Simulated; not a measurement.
# SiTe2: how the settings move a single-point run

How sensitive is a single-point run of SiTe2 to its settings? A reference run comes first, then six runs with altered input. The cell is built on a prototype (CdI2 type) and needn't be the phase found in nature.

Computed with an electronic-structure code (reference: DFT, PBE, plane waves, PAW, unless a step's input says otherwise).

6 further runs of the same task are left out: 1 for a known fault of the program, 5 that didn't finish.

## Step 1: The starting structure

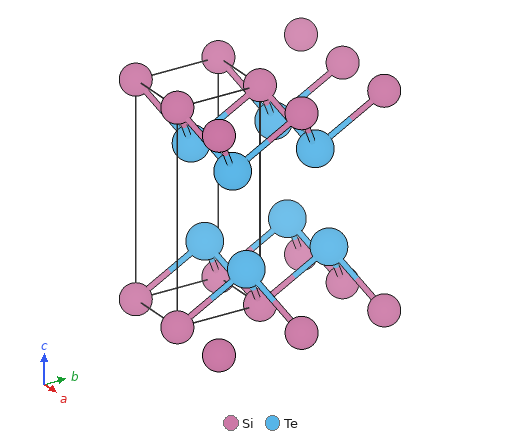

Start, viewed slightly off an axis; silicon pink, tellurium blue. 2×2×1 cells are drawn. Atoms on the faces are drawn again on the opposite ones.

As a file:

```cif
data_structure
_symmetry_space_group_name_H-M 'P 1'
_symmetry_Int_Tables_number 1
_cell_length_a 3.7829
_cell_length_b 3.7829
_cell_length_c 6.7590
_cell_angle_alpha 90.000
_cell_angle_beta 90.000
_cell_angle_gamma 120.000
_cell_volume 83.76
loop_
_atom_site_label
_atom_site_type_symbol
_atom_site_fract_x
_atom_site_fract_y
_atom_site_fract_z
_atom_site_occupancy
Si1 Si 0.00000 0.00000 0.00000 1
Te1 Te 0.33333 0.66667 0.23848 1
Te2 Te 0.66667 0.33333 0.76152 1
```

## Step 2: Baseline

The input, input.yaml:

```yaml
crystal:
  lattice:
    - [3.7828591168, 0.0, 0.0]
    - [-1.8914295584, 3.276052094, 0.0]
    - [0.0, 0.0, 6.7589748434]
  atoms:
    - { symbol: Si, position: [0.0, 0.0, 0.0] }
    - { symbol: Te, position: [0.3333333333, 0.6666666667, 0.2384782037] }
    - { symbol: Te, position: [0.6666666667, 0.3333333333, 0.7615217963] }
kpoints:
  mp_grid: { grid: [6, 6, 4] }
hamiltonian:
  xc: pbe
scf:
  occupations: { method: fermi_dirac, width: 0.02 }
  n_extra_bands: 4
output:
  forces: true
  stress: true
  eigenvalues: true
```

Launch:

```console
$ dft run input.yaml --threads 4 --pin off --max-ram 3686MiB --backend cpu --events-out ev --progress --plain --runs-dir out
```

The program printed, shortened:

```text
Warning: RAYON_NUM_THREADS=4 ignored (pool sized by the plan → 4); use --threads N
scf.n_extra_bands = 4 over 18 filled bands (N_el = 36.0): the run solves 22 bands
[...]
Pseudopotentials: kind: paw
Pseudopotential: Si, paw, valence charge 4, recommended cutoff 420 eV (normal), Si.paw
Pseudopotential: Te, paw, valence charge 16, recommended cutoff 420 eV (normal), Te.paw
Functional definition: PBE
[...]
Crystal: 3 atoms, lattice volume = 83.763 Å³
Basis set: ecut = 420 eV, 1619 PW (Γ), exchange–correlation on 54×54×96 points (8 copies of the dense FFT grid, shifted against one another)
Bands: 22, of which v1, the nominal top of the filled ones, is band 18 counted from 1 (17 counted from 0)
Symmetry: 12 space group operations
Space group: P-3m1 (ITA 164), of the structure as read, at distance tolerance 4.4e-5 Å
k-points: 24 of 144
[...]
SCF iter   1: F=—  HF=-14595.571460 eV  |F-HF|=—  |Δ(HF+E_count)|=         —  Δρ=2.06e-3  dr2=4.84e-3  ethr=1.77e-3  ⟨swp⟩=7.1  Hψ=2736  notcnv=0
[...]
SCF iter   6: F=-14595.570637 eV  HF=-14595.570637 eV  |F-HF|=4.47e-8  |Δ(HF+E_count)|=   2.72e-7  Δρ=8.05e-6  dr2=4.51e-8  ethr=2.78e-10  ⟨swp⟩=4.2  Hψ=2401  notcnv=0
[...]
SCF converged after 6 iterations
Free energy (F): -14595.570637 eV
[...]
E sigma→0 (E₀):  -14595.568845 eV
Entropy (-TS):   -0.003586 eV (-1.195 meV/atom)
Fermi energy:    8.579666 eV
[...]
--- Forces (eV/Å), atoms counted from 1 ---
  atom   1  Si     0.00000000     0.00000000     0.00000000
  atom   2  Te     0.00000000    -0.00000000     0.12585897
  atom   3  Te     0.00000000     0.00000000    -0.12585897
[...]
--- Stress (GPa, compression-positive) ---
        0.978619      -0.000000       0.000000
       -0.000000       0.978619       0.000000
        0.000000       0.000000       1.840390
  P = ⅓ Tr σ = 1.2659 GPa (12.659 kbar)
--- Band table (eV; the first three rows and the last of 24) ---
  k-point 0: bands = ["-28.1653", "-28.1653", "-28.1649", "-28.1649", "-28.1184", "-28.1184", "-28.1154", "-28.1154", "-28.1052", "-28.1032", "-4.9919", "-2.9538", "1.8713", "7.7878", "7.9197", "7.9197", "8.4341", "8.4341", "9.5211", "11.7486", "11.8836", "11.8836"]
[...]
```

It took 0.88 s on 4 threads of Arm Neoverse V1, shared host; peak memory 0.38 GiB.

## Step 3: Changed: mixing.ndim 2

input.yaml: that of step 2 with these lines changed.

```diff
@@ -16,2 +16,4 @@
   n_extra_bands: 4
+  mixing: { ndim: 2 }
+  max_iter: 68
 output:
```

Launch:

```console
$ dft run input.yaml --threads 4 --pin off --max-ram 3686MiB --backend cpu --events-out ev --progress --plain --runs-dir out
```

The program printed, shortened:

```text
Warning: RAYON_NUM_THREADS=4 ignored (pool sized by the plan → 4); use --threads N
scf.n_extra_bands = 4 over 18 filled bands (N_el = 36.0): the run solves 22 bands
[...]
[... 4 set-up lines as earlier in the session ...]
[...]
Crystal: 3 atoms, lattice volume = 83.763 Å³
Basis set: ecut = 420 eV, 1619 PW (Γ), exchange–correlation on 54×54×96 points (8 copies of the dense FFT grid, shifted against one another)
Bands: 22, of which v1, the nominal top of the filled ones, is band 18 counted from 1 (17 counted from 0)
[... 2 set-up lines as earlier in the session ...]
k-points: 24 of 144
[...]
SCF iter   1: F=—  HF=-14595.571460 eV  |F-HF|=—  |Δ(HF+E_count)|=         —  Δρ=2.06e-3  dr2=4.84e-3  ethr=1.77e-3  ⟨swp⟩=7.1  Hψ=2736  notcnv=0
[...]
SCF iter   8: F=-14595.570637 eV  HF=-14595.570638 eV  |F-HF|=2.00e-8  |Δ(HF+E_count)|=   2.14e-8  Δρ=7.58e-6  dr2=5.85e-8  ethr=2.78e-10  ⟨swp⟩=5.2  Hψ=2043  notcnv=0
[...]
SCF converged after 8 iterations
Free energy (F): -14595.570637 eV
[...]
E sigma→0 (E₀):  -14595.568844 eV
Entropy (-TS):   -0.003586 eV (-1.195 meV/atom)
Fermi energy:    8.579670 eV
[...]
--- Forces (eV/Å), atoms counted from 1 ---
  atom   1  Si    -0.00000000    -0.00000000     0.00000000
  atom   2  Te     0.00000000    -0.00000000     0.12584101
  atom   3  Te    -0.00000000     0.00000000    -0.12584101
[...]
--- Stress (GPa, compression-positive) ---
        0.978409       0.000000       0.000000
        0.000000       0.978409       0.000000
        0.000000       0.000000       1.840615
  P = ⅓ Tr σ = 1.2658 GPa (12.658 kbar)
--- Band table (eV; the first three rows and the last of 24) ---
[... band rows left out ...]
[...]
```

It took 1 s on 4 threads of Arm Neoverse V1, shared host; peak memory 0.38 GiB.

With the changed mixing the energy agrees within 0.5 meV/atom. Cost: 8 SCF cycles against 6.

## Step 4: Changed: dispersion d4

input.yaml: that of step 2 with these lines changed.

```diff
@@ -13,2 +13,3 @@
   xc: pbe
+  dispersion: d4
 scf:
```

Launch:

```console
$ dft run input.yaml --threads 4 --pin off --max-ram 3686MiB --backend cpu --events-out ev --progress --plain --runs-dir out
```

The program printed, shortened:

```text
Warning: RAYON_NUM_THREADS=4 ignored (pool sized by the plan → 4); use --threads N
scf.n_extra_bands = 4 over 18 filled bands (N_el = 36.0): the run solves 22 bands
[...]
[... 4 set-up lines as earlier in the session ...]
[...]
Crystal: 3 atoms, lattice volume = 83.763 Å³
Basis set: ecut = 420 eV, 1619 PW (Γ), exchange–correlation on 54×54×96 points (8 copies of the dense FFT grid, shifted against one another)
Bands: 22, of which v1, the nominal top of the filled ones, is band 18 counted from 1 (17 counted from 0)
[... 2 set-up lines as earlier in the session ...]
k-points: 24 of 144
[...]
SCF iter   1: F=—  HF=-14596.921145 eV  |F-HF|=—  |Δ(HF+E_count)|=         —  Δρ=2.06e-3  dr2=4.84e-3  ethr=1.77e-3  ⟨swp⟩=7.1  Hψ=2736  notcnv=0
[...]
SCF iter   6: F=-14596.920323 eV  HF=-14596.920323 eV  |F-HF|=4.47e-8  |Δ(HF+E_count)|=   2.72e-7  Δρ=8.05e-6  dr2=4.51e-8  ethr=2.78e-10  ⟨swp⟩=4.2  Hψ=2401  notcnv=0
[...]
SCF converged after 6 iterations
Free energy (F): -14596.920323 eV
[...]
E sigma→0 (E₀):  -14596.918530 eV
Entropy (-TS):   -0.003586 eV (-1.195 meV/atom)
Fermi energy:    8.579666 eV
[...]
--- Forces (eV/Å), atoms counted from 1 ---
  atom   1  Si     0.00000000     0.00000000     0.00000000
  atom   2  Te     0.00000000     0.00000000     0.12273132
  atom   3  Te    -0.00000000     0.00000000    -0.12273132
[...]
--- Stress (GPa, compression-positive) ---
       -1.421170       0.000000       0.000000
       -0.000000      -1.421170       0.000000
        0.000000       0.000000      -0.399357
  P = ⅓ Tr σ = -1.0806 GPa (-10.806 kbar)
--- Band table (eV; the first three rows and the last of 24) ---
[... band rows left out ...]
[...]
```

Wall time 0.9 s (4 threads of Arm Neoverse V1, shared host); peak memory 0.38 GiB.

The energy moves by -449.9 meV/atom, nearly all of it the dispersion term itself (-449.9 meV/atom); that offset belongs to the model and is no gain or loss of stability; the pressure goes from 1.3 to -1.1 GPa.

## Step 5: Changed: mixing.beta 0.05

input.yaml: that of step 2 with these lines changed.

```diff
@@ -16,2 +16,4 @@
   n_extra_bands: 4
+  mixing: { beta: 0.05 }
+  max_iter: 100
 output:
```

Launch:

```console
$ dft run input.yaml --threads 4 --pin off --max-ram 3686MiB --backend cpu --events-out ev --progress --plain --runs-dir out
```

The program printed, shortened:

```text
Warning: RAYON_NUM_THREADS=4 ignored (pool sized by the plan → 4); use --threads N
scf.n_extra_bands = 4 over 18 filled bands (N_el = 36.0): the run solves 22 bands
[...]
[... 4 set-up lines as earlier in the session ...]
[...]
Crystal: 3 atoms, lattice volume = 83.763 Å³
Basis set: ecut = 420 eV, 1619 PW (Γ), exchange–correlation on 54×54×96 points (8 copies of the dense FFT grid, shifted against one another)
Bands: 22, of which v1, the nominal top of the filled ones, is band 18 counted from 1 (17 counted from 0)
[... 2 set-up lines as earlier in the session ...]
k-points: 24 of 144
[...]
SCF iter   1: F=—  HF=-14595.571460 eV  |F-HF|=—  |Δ(HF+E_count)|=         —  Δρ=2.06e-3  dr2=4.84e-3  ethr=1.77e-3  ⟨swp⟩=7.1  Hψ=2736  notcnv=0
[...]
SCF iter  10: F=-14595.570637 eV  HF=-14595.570637 eV  |F-HF|=5.17e-8  |Δ(HF+E_count)|=   2.25e-6  Δρ=8.57e-6  dr2=3.64e-8  ethr=2.78e-10  ⟨swp⟩=4.0  Hψ=2529  notcnv=0
[...]
SCF converged after 10 iterations
Free energy (F): -14595.570637 eV
[...]
E sigma→0 (E₀):  -14595.568845 eV
Entropy (-TS):   -0.003586 eV (-1.195 meV/atom)
Fermi energy:    8.579555 eV
[...]
--- Forces (eV/Å), atoms counted from 1 ---
  atom   1  Si     0.00000000     0.00000000     0.00000000
  atom   2  Te     0.00000000    -0.00000000     0.12584984
  atom   3  Te     0.00000000     0.00000000    -0.12584984
[...]
--- Stress (GPa, compression-positive) ---
        0.978332      -0.000000       0.000000
       -0.000000       0.978332       0.000000
        0.000000       0.000000       1.840439
  P = ⅓ Tr σ = 1.2657 GPa (12.657 kbar)
--- Band table (eV; the first three rows and the last of 24) ---
[... band rows left out ...]
[...]
```

Wall time 1 s (4 threads of Arm Neoverse V1, shared host); peak memory 0.38 GiB.

With the changed mixing the energy agrees within 0.5 meV/atom. Cost: 10 SCF cycles against 6.

## Step 6: Variant: ecutwfc 500

input.yaml: that of step 2 with these lines changed.

```diff
@@ -20 +20,3 @@
   eigenvalues: true
+basis:
+  ecutwfc: 500
```

Launch:

```console
$ dft run input.yaml --threads 4 --pin off --max-ram 3686MiB --backend cpu --events-out ev --progress --plain --runs-dir out
```

The program printed, shortened:

```text
Warning: RAYON_NUM_THREADS=4 ignored (pool sized by the plan → 4); use --threads N
scf.n_extra_bands = 4 over 18 filled bands (N_el = 36.0): the run solves 22 bands
[...]
[... 4 set-up lines as earlier in the session ...]
[...]
Crystal: 3 atoms, lattice volume = 83.763 Å³
Basis set: ecut = 500 eV, 2101 PW (Γ), exchange–correlation on 60×60×100 points (8 copies of the dense FFT grid, shifted against one another)
Bands: 22, of which v1, the nominal top of the filled ones, is band 18 counted from 1 (17 counted from 0)
[... 2 set-up lines as earlier in the session ...]
k-points: 24 of 144
[...]
SCF iter   1: F=—  HF=-14595.573050 eV  |F-HF|=—  |Δ(HF+E_count)|=         —  Δρ=2.06e-3  dr2=4.75e-3  ethr=1.77e-3  ⟨swp⟩=7.2  Hψ=2761  notcnv=0
[...]
SCF iter   6: F=-14595.572602 eV  HF=-14595.572602 eV  |F-HF|=3.82e-8  |Δ(HF+E_count)|=   2.58e-7  Δρ=8.12e-6  dr2=4.41e-8  ethr=2.78e-10  ⟨swp⟩=4.6  Hψ=2512  notcnv=0
[...]
SCF converged after 6 iterations
Free energy (F): -14595.572602 eV
[...]
E sigma→0 (E₀):  -14595.570809 eV
Entropy (-TS):   -0.003586 eV (-1.195 meV/atom)
Fermi energy:    8.579580 eV
[...]
--- Forces (eV/Å), atoms counted from 1 ---
  atom   1  Si     0.00000000    -0.00000000     0.00000000
  atom   2  Te    -0.00000000    -0.00000000     0.12557073
  atom   3  Te     0.00000000     0.00000000    -0.12557073
[...]
--- Stress (GPa, compression-positive) ---
        0.976060       0.000000      -0.000000
        0.000000       0.976060       0.000000
        0.000000       0.000000       1.838598
  P = ⅓ Tr σ = 1.2636 GPa (12.636 kbar)
--- Band table (eV; the first three rows and the last of 24) ---
[... band rows left out ...]
[...]
```

Wall time 1 s (4 threads of Arm Neoverse V1, shared host); peak memory 0.41 GiB.

Changing the cutoff moves the energy by -0.7 meV/atom. More plane waves (500 against 420 eV) lower the energy, so the reference carries about that much basis error.

## Step 7: Changing settings: n_extra_bands 1

input.yaml: that of step 2 with these lines changed.

```diff
@@ -15,3 +15,3 @@
   occupations: { method: fermi_dirac, width: 0.02 }
-  n_extra_bands: 4
+  n_extra_bands: 1
 output:
```

Launch:

```console
$ dft run input.yaml --threads 4 --pin off --max-ram 3686MiB --backend cpu --events-out ev --progress --plain --runs-dir out
```

The program printed, shortened:

```text
Warning: RAYON_NUM_THREADS=4 ignored (pool sized by the plan → 4); use --threads N
scf.n_extra_bands = 1 over 18 filled bands (N_el = 36.0): the run solves 19 bands
[...]
[... 4 set-up lines as earlier in the session ...]
[...]
Crystal: 3 atoms, lattice volume = 83.763 Å³
Basis set: ecut = 420 eV, 1619 PW (Γ), exchange–correlation on 54×54×96 points (8 copies of the dense FFT grid, shifted against one another)
Bands: 19, of which v1, the nominal top of the filled ones, is band 18 counted from 1 (17 counted from 0)
[... 2 set-up lines as earlier in the session ...]
k-points: 24 of 144
[...]
SCF iter   6: F=-14595.570637 eV  HF=-14595.570637 eV  |F-HF|=2.20e-8  |Δ(HF+E_count)|=   4.21e-8  Δρ=9.07e-6  dr2=6.60e-8  ethr=2.78e-10  ⟨swp⟩=6.1  Hψ=2173  notcnv=0
[...]
SCF converged after 6 iterations
Free energy (F): -14595.570637 eV
[...]
E sigma→0 (E₀):  -14595.568845 eV
Entropy (-TS):   -0.003586 eV (-1.195 meV/atom)
Fermi energy:    8.579633 eV
[...]
--- Forces (eV/Å), atoms counted from 1 ---
  atom   1  Si     0.00000000     0.00000000     0.00000000
  atom   2  Te     0.00000000    -0.00000000     0.12589114
  atom   3  Te    -0.00000000     0.00000000    -0.12589114
[...]
--- Stress (GPa, compression-positive) ---
        0.978512       0.000000       0.000000
        0.000000       0.978512       0.000000
        0.000000       0.000000       1.840315
  P = ⅓ Tr σ = 1.2658 GPa (12.658 kbar)
--- Band table (eV; the first three rows and the last of 24) ---
  k-point 0: bands = ["-28.1653", "-28.1653", "-28.1650", "-28.1650", "-28.1185", "-28.1185", "-28.1155", "-28.1155", "-28.1052", "-28.1033", "-4.9920", "-2.9539", "1.8713", "7.7878", "7.9197", "7.9197", "8.4340", "8.4340", "9.5210"]
[...]
```

It took 0.97 s on 4 threads of Arm Neoverse V1, shared host; peak memory 0.38 GiB.

Energy and cycle count are those of the reference, so the change (band count) left the result and the number of cycles as they were.

## Step 8: Changing settings: xc lda

input.yaml: that of step 2 with these lines changed.

```diff
@@ -12,3 +12,3 @@
 hamiltonian:
-  xc: pbe
+  xc: lda
 scf:
```

Launch:

```console
$ dft run input.yaml --threads 4 --pin off --max-ram 3686MiB --backend cpu --events-out ev --progress --plain --runs-dir out
```

The program printed, shortened:

```text
Warning: RAYON_NUM_THREADS=4 ignored (pool sized by the plan → 4); use --threads N
scf.n_extra_bands = 4 over 18 filled bands (N_el = 36.0): the run solves 22 bands
[...]
[... 3 set-up lines as earlier in the session ...]
Functional definition: SPW92
[...]
Crystal: 3 atoms, lattice volume = 83.763 Å³
Basis set: ecut = 420 eV, 1619 PW (Γ)
Bands: 22, of which v1, the nominal top of the filled ones, is band 18 counted from 1 (17 counted from 0)
[... 2 set-up lines as earlier in the session ...]
k-points: 24 of 144
[...]
SCF iter   1: F=—  HF=-14262.956125 eV  |F-HF|=—  |Δ(HF+E_count)|=         —  Δρ=4.42e-3  dr2=7.64e-3  ethr=1.77e-3  ⟨swp⟩=7.1  Hψ=2784  notcnv=0
[...]
SCF iter   6: F=-14262.952126 eV  HF=-14262.952126 eV  |F-HF|=1.77e-8  |Δ(HF+E_count)|=   3.23e-7  Δρ=5.78e-6  dr2=3.49e-8  ethr=2.78e-10  ⟨swp⟩=3.5  Hψ=2304  notcnv=0
[...]
SCF converged after 6 iterations
Free energy (F): -14262.952126 eV
[...]
E sigma→0 (E₀):  -14262.950356 eV
Entropy (-TS):   -0.003540 eV (-1.180 meV/atom)
Fermi energy:    8.266062 eV
[...]
--- Forces (eV/Å), atoms counted from 1 ---
  atom   1  Si     0.00000000    -0.00000000     0.00000000
  atom   2  Te     0.00000000    -0.00000000    -0.03347516
  atom   3  Te     0.00000000     0.00000000     0.03347516
[...]
--- Stress (GPa, compression-positive) ---
       -2.645411       0.000000      -0.000000
        0.000000      -2.645411       0.000000
        0.000000       0.000000      -1.217216
  P = ⅓ Tr σ = -2.1693 GPa (-21.693 kbar)
--- Band table (eV; the first three rows and the last of 24) ---
  k-point 0: bands = ["-28.3473", "-28.3473", "-28.3469", "-28.3469", "-28.3028", "-28.3028", "-28.2998", "-28.2998", "-28.2892", "-28.2872", "-5.3159", "-3.3174", "1.5671", "7.5138", "7.6408", "7.6408", "8.1367", "8.1367", "9.0899", "11.3781", "11.5744", "11.5744"]
[...]
```

Run time: 0.92 s. Hardware: 4 threads of Arm Neoverse V1, shared host; peak memory 0.37 GiB.

A change of functional puts the total energy on another scale; the pressure goes from 1.3 to -2.2 GPa and the largest force goes from 0.13 to 0.03 eV/Å. At this fixed cell a lower pressure means that this functional prefers a smaller volume than the reference.

## Step 9: Comparison

```csv
run,ending,energy change,pressure (GPa),gap (eV),force (eV/Å),cycles,time
reference,converged,0,1.3,0.00,0.13,6,0.88 s
1: mixing.ndim 2,converged,0.0 meV/atom,1.3,0.00,0.13,8,1 s
2: dispersion d4,converged,-449.9 meV/atom (offset of the dispersion model),-1.1,0.00,0.12,6,0.9 s
3: mixing.beta 0.05,converged,0.0 meV/atom,1.3,0.00,0.13,10,1 s
4: ecutwfc 500,converged,-0.7 meV/atom,1.3,0.00,0.13,6,1 s
5: n_extra_bands 1,converged,0.0 meV/atom,1.3,0.00,0.13,6,0.97 s
6: xc lda,converged,not comparable,-2.2,0.00,0.03,6,0.92 s
```

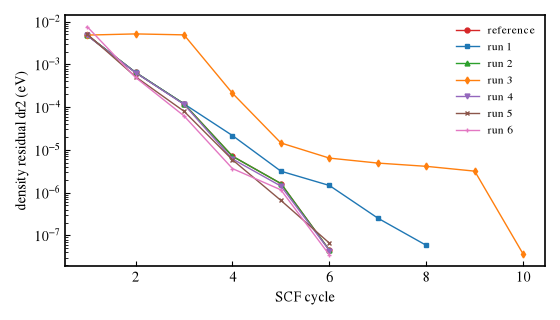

Residual by cycle in the longest SCF loop of each run; runs are numbered as in the table.

Of the converged runs whose energies compare with the reference's, «ecutwfc 500» moves the energy most (-0.7 meV/atom). The pressure spans -2.2 to 1.3 GPa over the reference and the converged variants. Semilocal functionals close small gaps, so the missing gap need not be the real solid's.
